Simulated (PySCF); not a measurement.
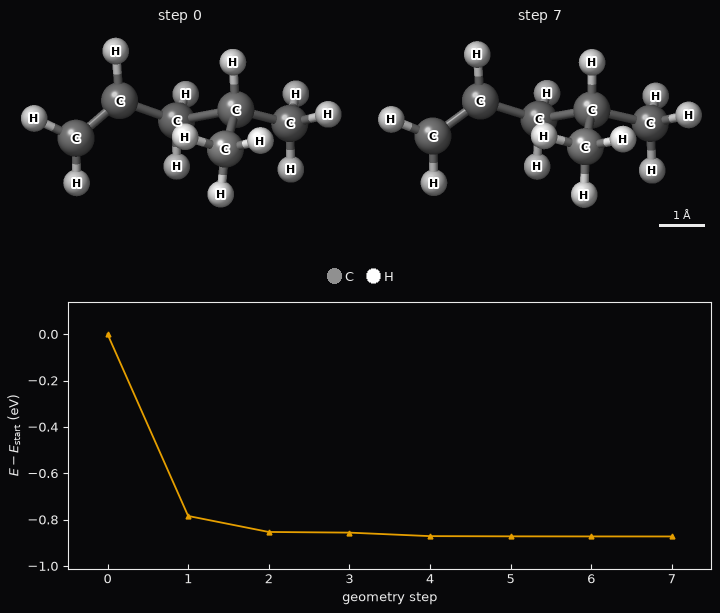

First and last geometry of a relaxation of C6H12, with the history of the run. The picture is a ball-and-stick view, seen from a free direction.

The start comes from MMFF94s. Its atoms were then displaced at random by about 0.03 Å.

These are results of PBE0-D3(BJ)/def2-SVP geometry optimisation, gas phase in PySCF 2.14.0, density-fitted response routines, not measurements. 

### Read the history and describe the run.

It converged. After 7 geometry steps the energy has fallen by 0.872 eV. The atom that moves furthest after the best rigid fit is an H atom (0.10 Å). By element the largest moves are H 0.10 Å, C 0.10 Å. Some distances before and after: C–C 1.681 → 1.536 Å, C–C 1.442 → 1.523 Å, C–H 1.023 → 1.101 Å, C–H 1.044 → 1.103 Å. Among the angles between lasting bonds that change: C–C–H 115.7° → 121.7°, C–C–C 105.8° → 111.6°, C–C–H 105.5° → 111.2°.

The PBE0-D3(BJ)/def2-SVP geometry optimisation behind this (18 atoms in its input) took 79 s of wall time on one thread of Intel Xeon Platinum 8259CL, with a peak memory of 0.63 GiB. The host was shared with other jobs, which can slow a run.
